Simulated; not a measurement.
**AlH5O2Si: density, localisation and related maps**

Input file:

```
crystal:
  periodic: [false, false, false]
  atoms:
    - symbol: Al
      position_ang: [-3.440292, -1.174784, -0.729934]
    - symbol: O
      position_ang: [0.009781, 0.147773, 1.196852]
    - symbol: O
      position_ang: [-2.252911, -1.230029, 0.488643]
    - symbol: Si
      position_ang: [-1.049352, -1.068984, 1.603642]
    - symbol: H
      position_ang: [0.547526, 0.016275, 0.407160]
    - symbol: H
      position_ang: [-0.343229, -2.379577, 1.692970]
    - symbol: H
      position_ang: [-1.612981, -0.661890, 2.912894]
    - symbol: H
      position_ang: [-3.005035, -0.672698, -2.163003]
    - symbol: H
      position_ang: [-4.901799, -1.645439, -0.366859]
basis:
  gaussian: {orbitals: def2-TZVPD}
hamiltonian: {xc: pbe0}
output: {forces: true, orbitals: {seedname: orbitals}}
```

Run with:

```sh
dft run input.yaml --threads 1 --pin off --max-ram 2610MiB --events-out events.jsonl --progress --plain --runs-dir runs
```

Geometry: B3LYP-D3(BJ)/def2-SVP.

Method: isolated molecule in a Gaussian basis; Kohn-Sham density functional theory, functional PBE0.

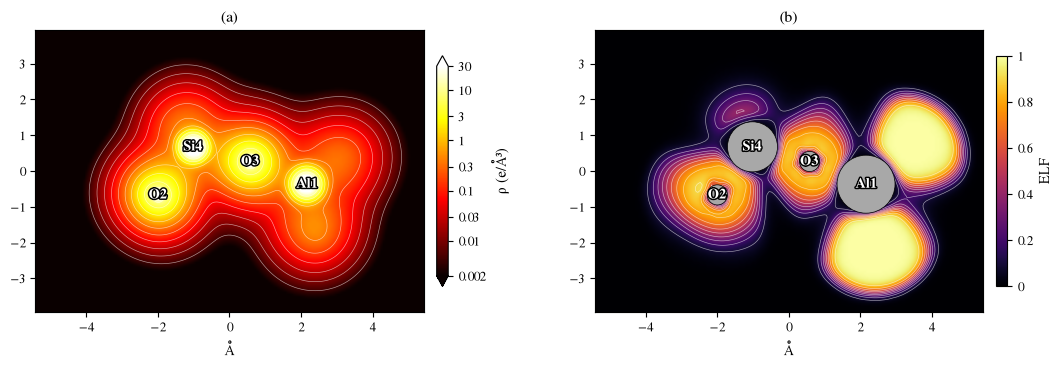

Figure 1. (a) total electron density; (b) electron localisation function on the plane of atoms O2, Si4 and O3. Grey discs cover the atomic cores in the ELF map.

### Read the bonding off the picture.

- The section cuts through Al, O and Si sites.
- Si–O (1.65 Å): ρ at the midpoint is about 1.1 e/Å³; the ELF peaks at about 0.85 between the atoms, as expected for a polar covalent bond.
- Al–O (1.70 Å): ρ is about 0.85 e/Å³ halfway; the ELF peaks at about 0.85 in the valence shell of O, 0.6 Å from its nucleus, and is about 0.45 at the midpoint.
- The ELF also peaks beside O2 and O3, away from the bonds: lone-pair regions.

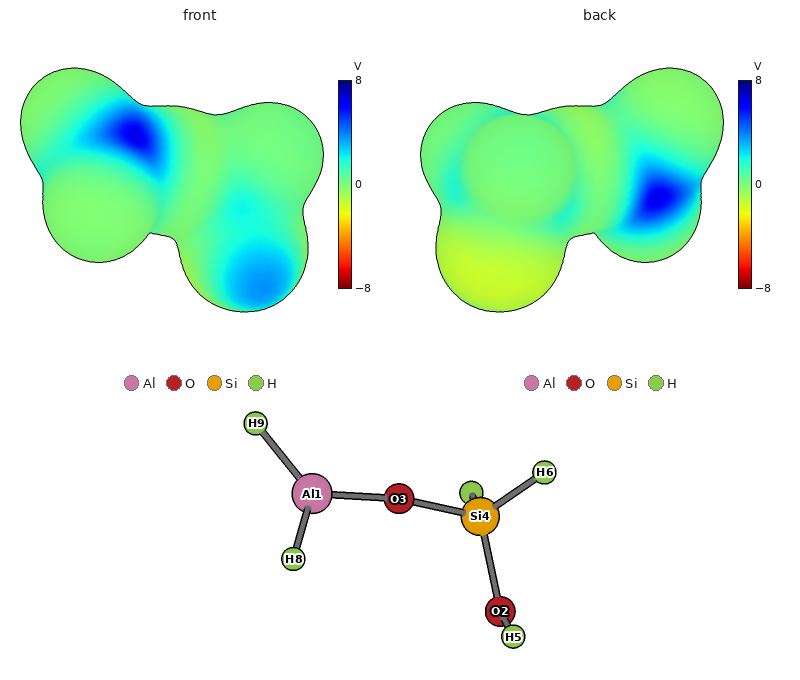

Figure 2. The molecular electrostatic potential painted on the density surface at 0.004 e/bohr³, seen from the front and from behind; red is negative and blue positive. The bare structure is drawn below in the same view.

### Describe the electrostatic potential map.

The most negative region (about −1.5 V) lies over O2, the most positive (about +6.2 V) over Al1. O2 is a likely acceptor of a hydrogen bond.

### How polar is the molecule by this calculation?

Its dipole moment is 1.42 D.

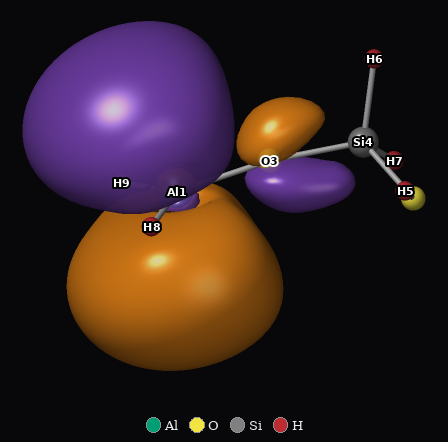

Figure 3. The LUMO at ±0.06 Å⁻³ᐟ² (orange and purple are the two phases), seen at an oblique angle.

### Where does this orbital lie, and at what energy?

Its weight (Hirshfeld) is mainly on Al1 (about 80 %), H8 (about 5 %) and H9 (about 5 %). Its energy is −1.22 eV.

The run behind this (9 atoms in its input) took 21 s on one thread of Arm Neoverse N1. The host was shared with other jobs. The program was a development build.
